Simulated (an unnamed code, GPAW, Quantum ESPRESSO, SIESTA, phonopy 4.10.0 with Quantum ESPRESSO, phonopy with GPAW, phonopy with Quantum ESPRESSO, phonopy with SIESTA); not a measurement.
## TiSn (Fm-3m): frozen phonons in the unit cell

Wanted: relaxed cell and Γ modes of TiSn (Fm-3m), from more than one program.

Program: Quantum ESPRESSO 7.5. Level of theory: DFT LDA, scalar-relativistic, plane waves, JTH PAW pseudopotentials (first level). Results are calculated unless marked as measured.

The structure was built from a prototype and need not be the compound's stable phase.

### Step 1. Set-up

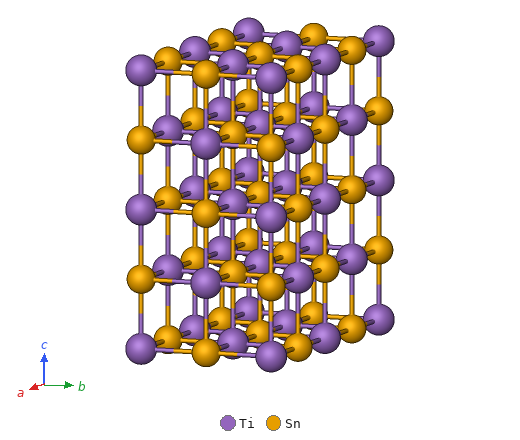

The cell as given, slightly off an axis (titanium purple, tin orange). 2×1×2 cells are drawn. This picture shows the conventional cell, with its axes. Some periodic images of atoms are drawn too.

### Step 2. A first look

A cheap run with smearing and empty bands tells whether the crystal has a gap, which sets the smearing width and the k meshes later on.

This step: DFT LDA, scalar-relativistic, plane waves, PAW; PAW set soft_1 (unnamed code).

The input, input.yaml:

```yaml
crystal:
  lattice:
    - [0.0, 2.805, 2.805]
    - [2.805, 0.0, 2.805]
    - [2.805, 2.805, 0.0]
  atoms:
    - { symbol: Ti, position: [0.0, 0.0, 0.0] }
    - { symbol: Sn, position: [0.5, 0.5, 0.5] }
kpoints:
  mp_grid: { grid: [6, 6, 6] }
hamiltonian:
  xc: lda
  pseudopotentials: { kind: paw, paw: { folder: soft_1 }, xc_functional: pbe }
scf:
  occupations: { method: gaussian, width: 0.1 }
output:
  forces: true
  stress: true
  eigenvalues: true
```

The run is started by

```console
$ dft run input.yaml --threads 4 --pin off --max-ram 9216MiB --backend cpu --events-out ev --progress --plain --runs-dir out
```

Numbers of over 12 decimals in the logs are rounded to 6 here.

Log:

```text
Engine: dft, aarch64-unknown-linux-gnu
Pseudopotentials: kind: paw
Pseudopotential: Ti, paw, valence charge 12, recommended cutoff 420 eV (normal), soft_1/Ti.paw
Pseudopotential: Sn, paw, valence charge 14, recommended cutoff 420 eV (normal), soft_1/Sn.paw
Functional definition: SPW92
  exchange = slater_x
  correlation = pw_c
Crystal: 2 atoms, lattice volume = 44.140 Å³
Basis set: ecut = 420 eV, 869 PW (Γ)
Bands: 17, of which v1, the nominal top of the filled ones, is band 13 counted from 1 (12 counted from 0)
Symmetry: 48 space group operations
Space group: Fm-3m (ITA 225), of the structure as read, at distance tolerance 3.5e-5 Å
k-points: 16 of 216
Non-local potential: Ti, projectors of the file, l = 0: 3, l = 1: 2, l = 2: 3, l = 3: 1
Non-local potential: Sn, projectors of the file, l = 0: 2, l = 1: 2, l = 2: 2, l = 3: 1
[...]
E_ewald      = -2470.531716
  E_core_change = 0.750842  (= ΣΔE_core)
  E_smearing   = -0.005247  (= −TS)
  E_closure    = 0.000000  (closes the sum)
  Σ components = -8330.098176   (vs F -8330.098176, Δ=0.00e0)
--- Forces (eV/Å), atoms counted from 1 ---
  atom   1  Ti    -0.00000000     0.00000000    -0.00000000
  atom   2  Sn     0.00000000    -0.00000000     0.00000000
  max |Σ_I F_I| component: 3.27e-29 eV/Å
--- Stress (GPa, compression-positive) ---
       -6.787056       0.000000       0.000000
        0.000000      -6.787056      -0.000000
       -0.000000       0.000000      -6.787056
  P = ⅓ Tr σ = -6.7871 GPa (-67.871 kbar)
--- Band table (eV; the first three rows and the last of 16) ---
  k-point 0: bands = [... 9 lower, 1.7864, 11.5292, 11.5292, 11.5292, 11.9378, 11.9378, 14.7235, 14.7235]
  k-point 1: bands = [... 9 lower, 2.1876, 10.7403, 11.1731, 11.1731, 11.7992, 11.7992, 13.5506, 15.5680]
  k-point 2: bands = [... 9 lower, 3.3076, 8.4915, 10.3434, 10.3434, 12.1621, 12.1621, 12.8994, 16.8416]
  k-point 15: bands = [... 9 lower, 4.6617, 8.4962, 9.4614, 9.9181, 12.4328, 12.6884, 12.7225, 12.9392]
[key lines of the parts left out:]
SCF converged after 7 iterations
Free energy (F): -8330.098176 eV
Fermi energy:    11.389987 eV
```

Wall time 3.5 s (4 threads of Arm Neoverse V1, shared host); peak memory 0.33 GiB.

Numbers from this step:

- pressure: -6.787 GPa
- volume per atom: 22.07 Å³
- gap on the k-mesh: 0 eV

No gap opens on this mesh, so smearing is kept; the start stands at -6.8 GPa.

### Step 3. The level's own cell, Quantum ESPRESSO LDA

A level has its own equilibrium cell, which is sought here; levels that aren't relaxed below take the first one's cell. Plane waves with JTH PAW potentials: the basis doesn't move with the atoms and converges with the cutoff.

This step: DFT LDA, scalar-relativistic, plane waves, JTH PAW pseudopotentials (Quantum ESPRESSO 7.5).

The input, relax.py:

```python
import os
import numpy as np
from ase.io import read, write
from ase.calculators.espresso import Espresso, EspressoProfile
from ase.constraints import FixSymmetry
from ase.optimize import BFGS
from ase.filters import FrechetCellFilter

def calculator(label):
    return Espresso(profile=EspressoProfile(command='mpirun -n 4 pw.x -nk 4', pseudo_dir=os.path.abspath('pseudo')), directory=label,
                    pseudopotentials={'Ti': 'Ti.upf', 'Sn': 'Sn.upf'}, kpts=(14, 14, 14),
                    input_data=dict(ecutwfc=54.0, ecutrho=270.0, occupations='smearing', smearing='fd', degauss=0.00735, conv_thr=1e-10,
                                    mixing_beta=0.7, electron_maxstep=200, tprnfor=True, tstress=True))

atoms = read('POSCAR')
atoms.set_constraint(FixSymmetry(atoms, symprec=1e-3))
atoms.calc = calculator('relax')
opt = BFGS(FrechetCellFilter(atoms), trajectory='relax.traj')
if not opt.run(fmax=0.002, steps=80):
    raise RuntimeError('relaxation not converged')
print('cell', atoms.cell.cellpar().round(4), 'volume per atom', round(atoms.get_volume() / len(atoms), 4))
```

The input, POSCAR:

```
Ti Sn
 1.0000000000000000
     0.0000000000000000    2.8050000000000002    2.8050000000000002
     2.8050000000000002    0.0000000000000000    2.8050000000000002
     2.8050000000000002    2.8050000000000002    0.0000000000000000
 Ti  Sn 
   1   1
Direct
  0.0000000000000000  0.0000000000000000 -0.0000000000000000
  0.5000000000000000  0.5000000000000000  0.5000000000000000
```

The run is started by

```console
$ python relax.py
```

Log:

```text
[clock times left out]
Step          Energy          fmax
BFGS:    0    -8318.111645        0.947241
BFGS:    1    -8318.143717        0.729187
BFGS:    2    -8318.182305        0.083304
BFGS:    3    -8318.183530        0.005213
BFGS:    4    -8318.183480        0.000168
cell [ 3.8604  3.8604  3.8604 60.     60.     60.    ] volume per atom 20.3399
```

Step by step:

| step | energy less that of the first step (eV) | volume (Å³) |
| --- | --- | --- |
| 1 | 0.0000 | 44.14 |
| 2 | -0.0321 | 43.25 |
| 3 | -0.0707 | 40.41 |
| 4 | -0.0719 | 40.70 |
| 5 | -0.0718 | 40.68 |

| conventional cell, symmetrised | before | after | change |
| --- | --- | --- | --- |
| a (Å) | 5.610 | 5.459 | -2.7 % |
| b (Å) | 5.610 | 5.459 | -2.7 % |
| c (Å) | 5.610 | 5.459 | -2.7 % |
| volume (Å³/atom) | 22.07 | 20.34 | -7.8 % |

Final coordinates:

```cif
data_structure
_symmetry_space_group_name_H-M 'P 1'
_symmetry_Int_Tables_number 1
_cell_length_a 3.8604
_cell_length_b 3.8604
_cell_length_c 3.8604
_cell_angle_alpha 60.000
_cell_angle_beta 60.000
_cell_angle_gamma 60.000
_cell_volume 40.68
loop_
_atom_site_label
_atom_site_type_symbol
_atom_site_fract_x
_atom_site_fract_y
_atom_site_fract_z
_atom_site_occupancy
Ti1 Ti 0.00000 0.00000 0.00000 1
Sn2 Sn 0.50000 0.50000 0.50000 1
```

Worked out from the results:

| Property | Result |
| --- | --- |
| volume per atom | 20.34 Å³ |

The cutoff is raised for this step, since the stress converges more slowly than the forces and a low one would shrink the cell.

### Step 4. Forces on displaced atoms, Quantum ESPRESSO LDA (own cell)

At the zone centre all cells move alike, so single atoms of the unit cell are moved, by 0.02 Å along the few directions that symmetry leaves unlike.

The input, forces.py:

```python
import os
import numpy as np
from ase.io import read, write
from ase.calculators.espresso import Espresso, EspressoProfile
from glob import glob

def calculator(label):
    return Espresso(profile=EspressoProfile(command='mpirun -n 4 pw.x -nk 4', pseudo_dir=os.path.abspath('pseudo')), directory=label,
                    pseudopotentials={'Ti': 'Ti.upf', 'Sn': 'Sn.upf'}, kpts=(14, 14, 14),
                    input_data=dict(ecutwfc=40.0, ecutrho=200.0, occupations='smearing', smearing='fd', degauss=0.00735, conv_thr=1e-10,
                                    mixing_beta=0.7, electron_maxstep=200, tprnfor=True, tstress=False))

forces = []
for name in sorted(glob('POSCAR-*')):
    atoms = read(name, format='vasp')
    atoms.calc = calculator(name.replace('POSCAR', 'disp'))
    forces.append(atoms.get_forces())
    print(name, 'energy', round(atoms.get_potential_energy(), 6), 'eV  largest force', round(float(abs(forces[-1]).max()), 5), 'eV/A', flush=True)
np.save('forces.npy', np.array(forces))
```

The input, POSCAR:

```
Ti Sn
 1.0000000000000000
     0.0000000000000000    2.7297084000000003    2.7297083999999985
     2.7297083999999994    0.0000000000000000    2.7297083999999989
     2.7297083999999994    2.7297084000000007    0.0000000000000000
 Ti  Sn 
   1   1
Direct
  0.0000000000000000  0.0000000000000000 -0.0000000000000000
  0.5000000000000001  0.5000000000000000  0.5000000000000000
```

The input, displace.py:

```python
import phonopy
from phonopy.interface.calculator import read_crystal_structure, write_supercells_with_displacements

cell, info = read_crystal_structure('POSCAR', interface_mode='vasp')
ph = phonopy.Phonopy(cell, supercell_matrix=[1, 1, 1], primitive_matrix='P')
ph.generate_displacements(distance=0.02)
write_supercells_with_displacements('vasp', ph.supercell, ph.supercells_with_displacements)
ph.save('phonopy_disp.yaml')
print(len(ph.supercells_with_displacements), 'displaced supercells of', len(ph.supercell), 'atoms')
```

The run is started by

```console
$ python displace.py
$ python forces.py
```

Log:

```text
POSCAR-001 energy -8318.16309 eV  largest force 0.12132 eV/A
POSCAR-002 energy -8318.16309 eV  largest force 0.12133 eV/A
```

Hardware: 4 MPI ranks.

The largest force component is 0.12 eV/Å. The forces are taken at 40 Ry, well under the cutoff of the relaxation, so they carry a larger basis error.

### Step 5. From forces to phonons, Quantum ESPRESSO LDA (own cell)

Forces over shifts give the constants, symmetry fills in the rest, and the drift of the forces is removed so that the acoustic modes vanish at Γ.

The input, phonons.py:

```python
import numpy as np
import phonopy

ph = phonopy.load('phonopy_disp.yaml', produce_fc=False, is_nac=False)
f = np.load('forces.npy')
ph.forces = f - f.mean(axis=1, keepdims=True)
ph.produce_force_constants()
ph.symmetrize_force_constants()
ph.run_qpoints([[0, 0, 0]])
print('THz', np.round(ph.qpoints.frequencies[0], 3))
ph.set_irreps([0, 0, 0], degeneracy_tolerance=0.05)
ph.show_irreps()
```

The run is started by

```console
$ python phonons.py
```

Log:

```text
THz [-0.    0.    0.    7.84  7.84  7.84]

-------------------------------
  Irreducible representations
-------------------------------
q-point: [0. 0. 0.]
Point group: m-3m
Point group at q-point: m-3m

Original rotation matrices:

     1         2         3         4         5         6
 --------  --------  --------  --------  --------  --------
  1  0  0  -1  0  0   1  1  1  -1 -1 -1   0  1  0   0 -1  0
  0  1  0   0 -1  0   0  0 -1   0  0  1   1  0  0  -1  0  0
  0  0  1   0  0 -1  -1  0  0   1  0  0  -1 -1 -1   1  1  1

     7         8         9        10        11        12
 --------  --------  --------  --------  --------  --------
  0  0 -1   0  0  1  -1 -1 -1   1  1  1   0 -1  0   0  1  0
  1  1  1  -1 -1 -1   0  0  1   0  0 -1  -1  0  0   1  0  0
  0 -1  0   0  1  0   0  1  0   0 -1  0   0  0 -1   0  0  1

    13        14        15        16        17        18
 --------  --------  --------  --------  --------  --------
  0  0  1   0  0 -1  -1  0  0   1  0  0   0  0  1   0  0 -1
 -1 -1 -1   1  1  1   0 -1  0   0  1  0   1  0  0  -1  0  0
  1  0  0  -1  0  0   1  1  1  -1 -1 -1   0  1  0   0 -1  0

    19        20        21        22        23        24
 --------  --------  --------  --------  --------  --------
 -1  0  0   1  0  0  -1 -1 -1   1  1  1   0 -1  0   0  1  0
  1  1  1  -1 -1 -1   0  1  0   0 -1  0   0  0 -1   0  0  1
  0  0 -1   0  0  1   1  0  0  -1  0  0   1  1  1  -1 -1 -1

    25        26        27        28        29        30
 --------  --------  --------  --------  --------  --------
  0  1  0   0 -1  0   0  0 -1   0  0  1   1  0  0  -1  0  0
 -1 -1 -1   1  1  1   0 -1  0   0  1  0   0  0  1   0  0 -1
  0  0  1   0  0 -1  -1  0  0   1  0  0  -1 -1 -1   1  1  1

    31        32        33        34        35        36
 --------  --------  --------  --------  --------  --------
  1  1  1  -1 -1 -1   0  1  0   0 -1  0   0  0 -1   0  0  1
[...]
37        38        39        40        41        42
 --------  --------  --------  --------  --------  --------
[...]
43        44        45        46        47        48
 --------  --------  --------  --------  --------  --------
[...]
Transformation matrix:

 0.000  0.500  0.500
 0.500  0.000  0.500
 0.500  0.500 -0.000

Rotation matrices after transformation matrix:

     E         i        C4        S4       C4^2       sgh
 --------  --------  --------  --------  --------  --------
[...]
C4        S4       C4^2       sgh       C2        sgd
 --------  --------  --------  --------  --------  --------
[...]
C4^2       sgh       C2        sgd       C3        S6
 --------  --------  --------  --------  --------  --------
[...]
C2        sgd       C3        S6        C4        S4
 --------  --------  --------  --------  --------  --------
[...]
C3        S6        C2        sgd       C3        S6
 --------  --------  --------  --------  --------  --------
[...]
C4        S4        C3        S6        C4        S4
 --------  --------  --------  --------  --------  --------
[...]
0  1  0   0 -1  0   0  0  1   0  0 -1   0  0  1   0  0 -1
  1  0  0  -1  0  0   1  0  0  -1  0  0   0 -1  0   0  1  0

    C3        S6        C2        sgd       C3        S6
 --------  --------  --------  --------  --------  --------
  0 -1  0   0  1  0  -1  0  0   1  0  0   0 -1  0   0  1  0
  0  0  1   0  0 -1   0  0  1   0  0 -1   0  0 -1   0  0  1
 -1  0  0   1  0  0   0  1  0   0 -1  0   1  0  0  -1  0  0

    C2        sgd       C3        S6        C4        S4
 --------  --------  --------  --------  --------  --------
 -1  0  0   1  0  0   0  1  0   0 -1  0   1  0  0  -1  0  0
  0  0 -1   0  0  1   0  0 -1   0  0  1   0  0 -1   0  0  1
  0 -1  0   0  1  0  -1  0  0   1  0  0   0  1  0   0 -1  0

Character table:

  1 (  -0.000): T1u
    ( 3,   0.0) ( 3, 180.0) ( 1,   0.0) ( 1, 180.0) ( 1, 180.0) ( 1,   0.0)
    ( 1,   0.0) ( 1, 180.0) ( 1, 180.0) ( 1,   0.0) ( 1, 180.0) ( 1,   0.0)
    ( 1, 180.0) ( 1,   0.0) ( 1, 180.0) ( 1,   0.0) ( 0,   0.0) ( 0,   0.0)
    ( 1, 180.0) ( 1,   0.0) ( 0,   0.0) ( 0,   0.0) ( 1,   0.0) ( 1, 180.0)
    ( 0,   0.0) ( 0,   0.0) ( 1, 180.0) ( 1,   0.0) ( 0,   0.0) ( 0,   0.0)
    ( 1,   0.0) ( 1, 180.0) ( 0,   0.0) ( 0,   0.0) ( 1,   0.0) ( 1, 180.0)
    ( 0,   0.0) ( 0,   0.0) ( 1, 180.0) ( 1,   0.0) ( 0,   0.0) ( 0,   0.0)
    ( 1, 180.0) ( 1,   0.0) ( 0,   0.0) ( 0,   0.0) ( 1,   0.0) ( 1, 180.0)

  4 (   7.840): T1u
    ( 3,   0.0) ( 3, 180.0) ( 1,   0.0) ( 1, 180.0) ( 1, 180.0) ( 1,   0.0)
    ( 1,   0.0) ( 1, 180.0) ( 1, 180.0) ( 1,   0.0) ( 1, 180.0) ( 1,   0.0)
    ( 1, 180.0) ( 1,   0.0) ( 1, 180.0) ( 1,   0.0) ( 0,   0.0) ( 0,   0.0)
    ( 1, 180.0) ( 1,   0.0) ( 0,   0.0) ( 0,   0.0) ( 1,   0.0) ( 1, 180.0)
    ( 0,   0.0) ( 0,   0.0) ( 1, 180.0) ( 1,   0.0) ( 0,   0.0) ( 0,   0.0)
    ( 1,   0.0) ( 1, 180.0) ( 0,   0.0) ( 0,   0.0) ( 1,   0.0) ( 1, 180.0)
    ( 0,   0.0) ( 0,   0.0) ( 1, 180.0) ( 1,   0.0) ( 0,   0.0) ( 0,   0.0)
    ( 1, 180.0) ( 1,   0.0) ( 0,   0.0) ( 0,   0.0) ( 1,   0.0) ( 1, 180.0)
```

Worked out from the results:

- highest optical zone-centre mode (no LO-TO term): 261.5 cm⁻¹
- lowest optical zone-centre mode: 261.5 cm⁻¹

No LO-TO term; unit eigenvectors of the mass-weighted matrix. The modes at Γ (shares of kinetic energy by element, %):

| mode | frequency (cm⁻¹) | symmetry | Ti % | Sn % |
| --- | --- | --- | --- | --- |
| 1 | 0.0 | T1u | 29 | 71 |
| 2 | 0.0 | T1u | 29 | 71 |
| 3 | 0.0 | T1u | 29 | 71 |
| 4 | 261.5 | T1u | 71 | 29 |
| 5 | 261.5 | T1u | 71 | 29 |
| 6 | 261.5 | T1u | 71 | 29 |

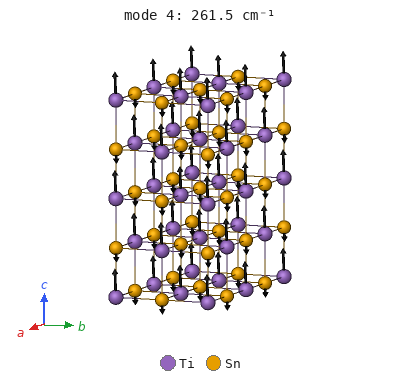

Displacement patterns of mode 4 at Γ; arrows are exaggerated. 2×1×2 conventional cells are drawn. Some periodic images of atoms are drawn too.

The lowest optical mode at Γ lies at 262 cm⁻¹.

### Step 6. The level's own cell, GPAW LDA

A level has its own equilibrium cell, which is sought here; levels that aren't relaxed below take the first one's cell. Plane waves don't move with the atoms and converge with the cutoff; the PAW setups add fixed atomic parts.

This step: DFT LDA, scalar-relativistic, plane waves, GPAW PAW setups (GPAW 26.7.0).

The input, relax.py:

```python
import os
import numpy as np
from ase.io import read, write
from gpaw import GPAW, PW, FermiDirac
from ase.constraints import FixSymmetry
from ase.optimize import BFGS
from ase.filters import FrechetCellFilter

def calculator(label):
    return GPAW(mode=PW(650), xc='LDA', kpts={'size': (14, 14, 14), 'gamma': True}, occupations=FermiDirac(0.1),
                convergence={'forces': 1e-4, 'density': 1e-7}, maxiter=200, txt=label + '.txt')

atoms = read('POSCAR')
atoms.set_constraint(FixSymmetry(atoms, symprec=1e-3))
atoms.calc = calculator('relax')
opt = BFGS(FrechetCellFilter(atoms), trajectory='relax.traj')
if not opt.run(fmax=0.002, steps=80):
    raise RuntimeError('relaxation not converged')
print('cell', atoms.cell.cellpar().round(4), 'volume per atom', round(atoms.get_volume() / len(atoms), 4))
```

POSCAR is that of step 4.

The run is started by

```console
$ mpirun -n 4 gpaw python relax.py
```

Log:

```text
[clock times left out]
Step          Energy          fmax
BFGS:    0      -12.505680        0.017043
BFGS:    1      -12.505668        0.012395
BFGS:    2      -12.505562        0.000008
cell [ 3.8587  3.8587  3.8587 60.     60.     60.    ] volume per atom 20.3127
cell [ 3.8587  3.8587  3.8587 60.     60.     60.    ] volume per atom 20.3127
cell [ 3.8587  3.8587  3.8587 60.     60.     60.    ] volume per atom 20.3127
cell [ 3.8587  3.8587  3.8587 60.     60.     60.    ] volume per atom 20.3127
```

Little changed from the start: no atom moved by 0.005 Å and no cell edge by 0.1 %.

Worked out from the results:

| Property | Result |
| --- | --- |
| volume per atom | 20.31 Å³ |

Its volume is 0.1 % below that of the first level. The cutoff is raised for this step, since the stress converges more slowly than the forces and a low one would shrink the cell.

### Step 7. Displaced cells, GPAW LDA (own cell)

The input, forces.py:

```python
import os
import numpy as np
from ase.io import read, write
from gpaw import GPAW, PW, FermiDirac
from glob import glob
from ase.parallel import parprint, world

def calculator(label):
    return GPAW(mode=PW(600), xc='LDA', kpts={'size': (14, 14, 14), 'gamma': True}, occupations=FermiDirac(0.1),
                convergence={'forces': 1e-4, 'density': 1e-7}, maxiter=200, txt=label + '.txt')

forces = []
for name in sorted(glob('POSCAR-*')):
    atoms = read(name, format='vasp')
    atoms.calc = calculator(name.replace('POSCAR', 'disp'))
    forces.append(atoms.get_forces())
    parprint(name, 'energy', round(atoms.get_potential_energy(), 6), 'eV  largest force', round(float(abs(forces[-1]).max()), 5), 'eV/A', flush=True)
if world.rank == 0:
    np.save('forces.npy', np.array(forces))
```

The input, POSCAR:

```
Ti Sn
 1.0000000000000000
     0.0000000000000000    2.7284902999999985    2.7284902999999994
     2.7284902999999989    0.0000000000000000    2.7284902999999994
     2.7284902999999989    2.7284902999999989    0.0000000000000000
 Ti  Sn 
   1   1
Direct
  0.0000000000000000  0.0000000000000000  0.0000000000000000
  0.5000000000000001  0.4999999999999999  0.5000000000000001
```

displace.py is that of step 4.

The run is started by

```console
$ python displace.py
$ mpirun -n 4 gpaw python forces.py
```

Log:

```text
POSCAR-001 energy -12.476521 eV  largest force 0.12122 eV/A
POSCAR-002 energy -12.476521 eV  largest force 0.12121 eV/A
```

Numbers from this step:

```
net force left over, by displaced cell : 0, 0 eV/Å
```

The largest force component is 0.12 eV/Å.

(Continued in part 2 of 2.)

[Host names and launcher messages were left out of these logs when they were recorded.]

[Logs are printed without paths, hosts, clocks, repeated set-up lines and the standing remarks that a program may print on its own settings, such as how far it seeks lower states.]

[Hosts, paths, dates, database ids (printed as entryN), source tags and the programs' standing remarks are cut or masked in the printed files.]
